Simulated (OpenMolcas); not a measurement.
## Cm⁴⁺ complex: multiconfigurational calculation (part 2 of 2)

The same run, continued: Cm⁴⁺ with 6 ligands (I; tetragonal octahedron, 2.79 Å), neutralised by 6 outer point charges of +0.33 e, whose field is part of the energies. Method: state-averaged CASSCF, active space 6 electrons in the shell 5f, basis ANO-RCC-VDZP on the metal and ANO-RCC-VDZP on the ligands, DKH2 scalar Hamiltonian, spin-orbit coupling by RASSI with atomic mean-field integrals (OpenMolcas).

### The program's output (extracts), continued
```
--- RASSI ---
SPIN-FREE ENERGIES:
  (Shifted by EMIN (a.u.) =     -73857.0325150553)

 SF State       Relative EMIN(au)   Rel lowest level(eV)    D:o, cm**(-1)

     1             0.0000000000        0.0000000000              0.0000
     2             0.0000000006        0.0000000162              0.0001
     3             0.0009510511        0.0258794196            208.7316
     4             0.0090885837        0.2473129622           1994.7136
     5             0.0093045595        0.2531899612           2042.1148
     6             0.0093045595        0.2531899612           2042.1148
     7             0.0114219403        0.3108068293           2506.8261
     8             0.0895024438        2.4354855692          19643.5159
     9             0.0896674513        2.4399756512          19679.7308
    10             0.0896674513        2.4399756512          19679.7308
    11             0.0926037810        2.5198772538          20324.1807
    12             0.0926255860        2.5204705956          20328.9663
    13             0.0969689279        2.6386589506          21282.2197
    14             0.0970640022        2.6412460552          21303.0861
    15             0.0970640022        2.6412460552          21303.0861
    16             0.0977221700        2.6591557115          21447.5372
    17             0.0977283657        2.6593243066          21448.8970
    18             0.0985590828        2.6819292715          21631.2184
    19             0.0985590828        2.6819292715          21631.2184
    20             0.0987852092        2.6880824823          21680.8474
    21             0.1012626102        2.7554959977          22224.5740
    22             0.1012824002        2.7560345116          22228.9174
    23             0.1012824002        2.7560345116          22228.9174
    24             0.1046295405        2.8471148392          22963.5298
    25             0.1047042982        2.8491490994          22979.9372
    26             0.1049376633        2.8554992871          23031.1550
    27             0.1049376633        2.8554992871          23031.1550
    28             0.1050248675        2.8578722358          23050.2941
    29             0.1051358924        2.8608933765          23074.6612
    30             0.1084661960        2.9515155537          23805.5784
    31             0.1084833248        2.9519816524          23809.3377
    32             0.1085057933        2.9525930520          23814.2690
    33             0.1085760658        2.9545052628          23829.6920
    34             0.1085760658        2.9545052628          23829.6920
    35             0.1087486182        2.9592006546          23867.5629
    36             0.1117417001        3.0406465606          24524.4684
    37             0.1117417001        3.0406465606          24524.4684
    38             0.1118932528        3.0447705204          24557.7304
    39             0.1170807591        3.1859297574          25696.2564
    40             0.1170807591        3.1859297574          25696.2564
Eigenvalues of complex Hamiltonian:
   -----------------------------------
  (Shifted by EMIN (a.u.) =     -73857.0325150553)

 SO State       Relative EMIN(au)   Rel lowest level(eV)    D:o, cm**(-1)

     1            -0.0641509831        0.0000000000              0.0000
     2            -0.0530776033        0.3013220156           2430.3260
     3            -0.0526851929        0.3120000457           2516.4501
     4            -0.0526851927        0.3120000512           2516.4501
     5            -0.0396275440        0.6673167751           5382.2728
     6            -0.0393981381        0.6735592267           5432.6215
     7            -0.0375200456        0.7246647284           5844.8152
     8            -0.0375200454        0.7246647339           5844.8153
     9            -0.0370970470        0.7361751061           5937.6527
    10            -0.0261572050        1.0338633716           8338.6704
    11            -0.0258625674        1.0418808688           8403.3359
    12            -0.0258625673        1.0418808731           8403.3360
    13            -0.0253657679        1.0553994736           8512.3708
    14            -0.0251885882        1.0602207784           8551.2573
    15            -0.0251885880        1.0602207820           8551.2573
    16            -0.0249718400        1.0661187954           8598.8280
    17            -0.0168460897        1.2872317254          10382.2240
    18            -0.0168384455        1.2874397352          10383.9018
    19            -0.0168384454        1.2874397392          10383.9018
    20            -0.0135393312        1.3772132102          11107.9737
    21            -0.0134530189        1.3795618857          11126.9170
    22            -0.0132918923        1.3839463636          11162.2802
    23            -0.0132918922        1.3839463677          11162.2802
    24            -0.0127473190        1.3987649604          11281.8002
    25            -0.0126944757        1.4002028986          11293.3980
    26            -0.0066768033        1.5639521065          12614.1244
    27            -0.0066768031        1.5639521116          12614.1245
    28            -0.0062216635        1.5763370917          12714.0161
    29            -0.0061781524        1.5775210892          12723.5657
    30            -0.0060924314        1.5798536750          12742.3792
    31            -0.0060924315        1.5798536723          12742.3792
    32            -0.0054417532        1.5975595328          12885.1866
    33            -0.0051864002        1.6045080418          12941.2301
    34            -0.0017768297        1.6972871796          13689.5443
    35            -0.0017768297        1.6972871808          13689.5443
    36            -0.0016700440        1.7001929666          13712.9811
    37             0.0014283591        1.7845048115          14393.0020
    38             0.0015930975        1.7889875720          14429.1579
    39             0.0021618624        1.8044644527          14553.9873
    40             0.0022529788        1.8069438552          14573.9851
    41             0.0022529790        1.8069438626          14573.9851
Weights of the five most important spin-orbit-free states for each spin-orbit state.

 SO State  Total energy (au)           Spin-free states, spin, and weights
 -------------------------------------------------------------------------------------------------------
    1        -0.064151       1 3.0  0.1012    2 3.0  0.1012    3 3.0  0.0944    8 2.0  0.0695    4 3.0  0.0692
    2        -0.053078       1 3.0  0.1945    2 3.0  0.1945    8 2.0  0.1077   11 2.0  0.1015    6 3.0  0.0779
    3        -0.052685       1 3.0  0.1848    3 3.0  0.1800    9 2.0  0.1071    5 3.0  0.0879    4 3.0  0.0855
    4        -0.052685       2 3.0  0.1848    3 3.0  0.1800   10 2.0  0.1071    6 3.0  0.0879    4 3.0  0.0855
    5        -0.039628       1 3.0  0.2295    2 3.0  0.2295    3 3.0  0.1706    5 3.0  0.0999    6 3.0  0.0999
    6        -0.039398       3 3.0  0.2293    2 3.0  0.1929    1 3.0  0.1929    4 3.0  0.1422   11 2.0  0.0412
    7        -0.037520       1 3.0  0.3272    4 3.0  0.1531    6 3.0  0.1502    7 3.0  0.1206    2 3.0  0.0393
    8        -0.037520       2 3.0  0.3272    4 3.0  0.1531    5 3.0  0.1502    7 3.0  0.1206    1 3.0  0.0393
    9        -0.037097       3 3.0  0.3131    5 3.0  0.1607    6 3.0  0.1607    7 3.0  0.1272   12 2.0  0.0463
   10        -0.026157       1 3.0  0.2479    2 3.0  0.2479    7 3.0  0.1204    6 3.0  0.0918    5 3.0  0.0918
   11        -0.025863       1 3.0  0.2829    3 3.0  0.1635    7 3.0  0.1321    4 3.0  0.1318    5 3.0  0.0848
   12        -0.025863       2 3.0  0.2829    3 3.0  0.1635    7 3.0  0.1321    4 3.0  0.1318    6 3.0  0.0848
```

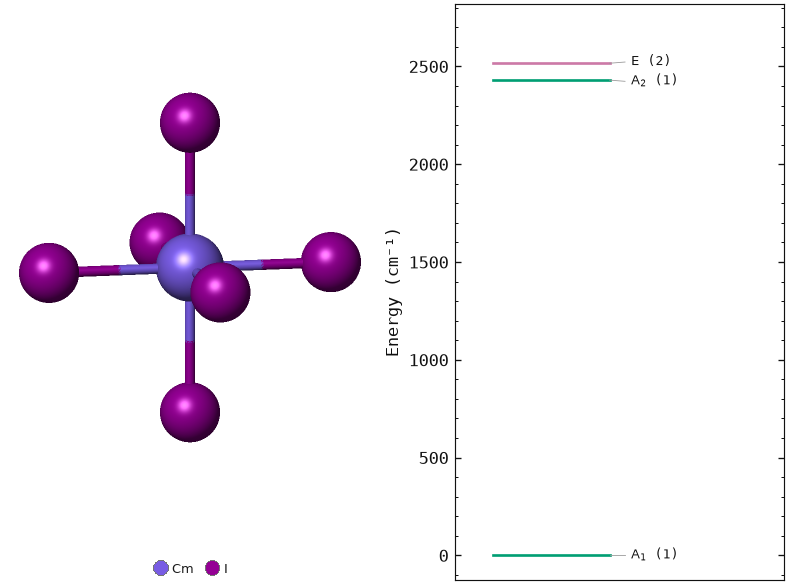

**Figure 2.** Cm⁴⁺ (5f⁶) with 6 ligands, I⁻, at 2.79 Å (arrangement: tetragonal octahedron, D4h), axial distortion 1.02, neutralised by outer point charges of +0.33 e, and its levels. Labels give the representation in O, Td, D4 or D3 as the site allows (double group for half-integer spin) where it could be assigned and, in brackets, the degeneracy; spin-free states, where drawn, share the zero of the spin-orbit levels. The ground level is A₁, non-degenerate, 57 % from states of spin multiplicity 7 (of the 140 states of multiplicity 5, 88 enter the spin-orbit step). The next level lies at 2,430 cm⁻¹ (A₂). The active orbitals hold 96 to 100 % metal character (Löwdin), and the Mulliken charge of the metal is +0.98.

### Key numbers

```tsv
quantity	value
outcome	converged
energy of the lowest spin-free term	−73857.03252 hartree
energy of the lowest spin-orbit level	−73857.09667 hartree
largest spread among components of a term	0.0 cm⁻¹
hardware	1 thread of Arm Neoverse V1, 24 GiB of memory available, shared host
wall time	13 min
peak memory	1 GiB
```

### Notes

Without dynamic correlation the splittings between terms come out too large, often by 20 to 50 %. To bear in mind: high states of lower spin cut, order of 5f levels may be wrong; covalent bonds, ligand orbitals missing from the active space; distances are set from ionic radii, not optimised; spin-free states above about 38,000 cm⁻¹ are left out of the spin-orbit step.
